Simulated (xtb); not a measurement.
# [CH9NPSi2]− (SMILES C[SiH2][N-][SiH2]P): GFN-FF

What is the energy change on altering one bond length of [CH9NPSi2]− at GFN-FF? 

The results are computed with xtb 6.7.1.

3 further runs of the same task are left out: 3 set aside as unsound or not needed.

**1. The structure to begin with**

[CH9NPSi2]−: 14 atoms, total charge -1, spin state singlet. SMILES: `C[SiH2][N-][SiH2]P`. Geometry: relaxed at GFN2-xTB. This is one conformer, not always the lowest.

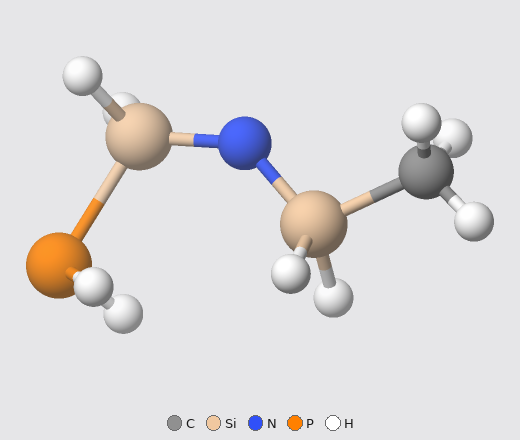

The structure, seen from a chosen angle (carbon grey, silicon light orange, nitrogen blue, phosphorus orange, hydrogen white).

**2. Energy and forces at GFN-FF**

start.xyz reads:

```xyz
14

C     -1.736300     1.824160     0.929790
Si    -0.556730     0.811860    -0.170090
N      0.009690    -0.483430     0.734810
Si     1.044290    -1.762100     0.487430
P      2.110750    -1.805340    -1.540650
H     -1.223150     2.221300     1.800050
H     -2.563090     1.217620     1.285280
H     -2.153960     2.664780     0.380130
H      0.439980     1.807650    -0.673950
H     -1.348130     0.512380    -1.403540
H      2.206010    -1.837020     1.412120
H      0.439160    -3.121490     0.499110
H      0.947580    -1.588490    -2.236060
H      2.383890    -0.461860    -1.504430
```

Run with:

```bash
$ xtb start.xyz --chrg -1 -u 0 --gff --grad | tee start.out
```

What it wrote:

```text
* xtb version 6.7.1
[...]
         ::                     SUMMARY                     ::
         :::::::::::::::::::::::::::::::::::::::::::::::::::::
         :: total energy              -2.648935098158 Eh    ::
         :: gradient norm              0.088795821730 Eh/a0 ::
         ::.................................................::
         :: bond energy               -1.591495792997 Eh    ::
         :: angle energy               0.035749366641 Eh    ::
         :: torsion energy             0.000136025160 Eh    ::
         :: repulsion energy           0.062977195917 Eh    ::
         :: electrostat energy        -1.146839251690 Eh    ::
         :: dispersion energy         -0.009267846248 Eh    ::
         :: HB energy                 -0.000001632347 Eh    ::
         :: XB energy                  0.000000000000 Eh    ::
         :: bonded atm energy         -0.000193162593 Eh    ::
         :: external energy            0.000000000000 Eh    ::
         :: add. restraining           0.000000000000 Eh    ::
         :: total charge              -1.000000000000 e     ::
[...]
molecular dipole:
                 x           y           z       tot (Debye)
 q only:       -0.280       0.515      -0.234       1.605
           -------------------------------------------------
          | TOTAL ENERGY               -2.648935098158 Eh   |
          | GRADIENT NORM               0.088795821730 Eh/α |
           -------------------------------------------------
########################################################################
[WARNING] Runtime exception occurred
-1- gfnff_setup: Could not read topology file.
########################################################################
[...]
```

Standard error:

```text
normal termination of xtb
```

Wall time 0.026 s (1 thread of Intel Xeon Platinum 8259CL at 2.50GHz (Skylake/Cascade Lake), shared host).

**3. The distorted shape at the same level**

geom.xyz reads:

```xyz
14

C     -1.885779     1.674819     1.005355
Si    -0.706209     0.662519    -0.094525
N     -0.139789    -0.632771     0.810375
Si     0.894811    -1.911441     0.562995
P      1.961271    -1.954681    -1.465085
H     -1.372629     2.071959     1.875615
H     -2.712569     1.068279     1.360845
H     -2.303439     2.515439     0.455695
H      0.439980     1.807650    -0.673950
H     -1.497609     0.363039    -1.327975
H      2.056531    -1.986361     1.487685
H      0.289681    -3.270831     0.574675
H      0.798101    -1.737831    -2.160495
H      2.234411    -0.611201    -1.428865
```

Run with:

```bash
$ xtb geom.xyz --grad -c -1 --gfnff -P 1 > run.log
```

What it wrote:

```text
* xtb version 6.7.1
[...]
         ::                     SUMMARY                     ::
         :::::::::::::::::::::::::::::::::::::::::::::::::::::
         :: total energy              -2.631700338035 Eh    ::
         :: gradient norm              0.136972219124 Eh/a0 ::
         ::.................................................::
         :: bond energy               -1.569114160345 Eh    ::
         :: angle energy               0.033273055781 Eh    ::
         :: torsion energy             0.000130878469 Eh    ::
         :: repulsion energy           0.060657710367 Eh    ::
         :: electrostat energy        -1.147001405321 Eh    ::
         :: dispersion energy         -0.009454402710 Eh    ::
         :: HB energy                 -0.000001772474 Eh    ::
         :: XB energy                  0.000000000000 Eh    ::
         :: bonded atm energy         -0.000190241803 Eh    ::
         :: external energy            0.000000000000 Eh    ::
         :: add. restraining           0.000000000000 Eh    ::
         :: total charge              -1.000000000000 e     ::
[...]
molecular dipole:
                 x           y           z       tot (Debye)
 q only:       -0.015       0.752      -0.359       2.119
           -------------------------------------------------
          | TOTAL ENERGY               -2.631700338035 Eh   |
          | GRADIENT NORM               0.136972219124 Eh/α |
           -------------------------------------------------
########################################################################
[WARNING] Runtime exception occurred
-1- gfnff_setup: Could not read topology file.
########################################################################
[...]
```

Standard error:

```text
normal termination of xtb
```

Run time: 0.026 s. Hardware: 1 thread of Intel Xeon Platinum 8259CL at 2.50GHz (Skylake/Cascade Lake), shared host.

**4. Outcome**

At GFN-FF:

```
                                                          quantity          value
                       first shape: steric energy (arbitrary zero)    -2.64894 Eh
                                    first shape: dispersion energy  -24.33 kJ/mol
                             first shape: largest force on an atom     3.096 eV/Å
                   distorted shape: steric energy (arbitrary zero)    -2.63170 Eh
                                distorted shape: dispersion energy  -24.82 kJ/mol
                         distorted shape: largest force on an atom     4.836 eV/Å
energy change with the Si2–H9 bond stretched from 1.496 to 1.721 Å       0.469 eV
```

What this shows: With the Si2–H9 bond stretched from 1.496 to 1.721 Å the energy rises by 0.47 eV (45.2 kJ/mol). The first shape isn't relaxed at this level, so the change isn't measured from a minimum. The largest force (first shape) is 3.10 eV/Å: the shape isn't a stationary point for this species at this level.
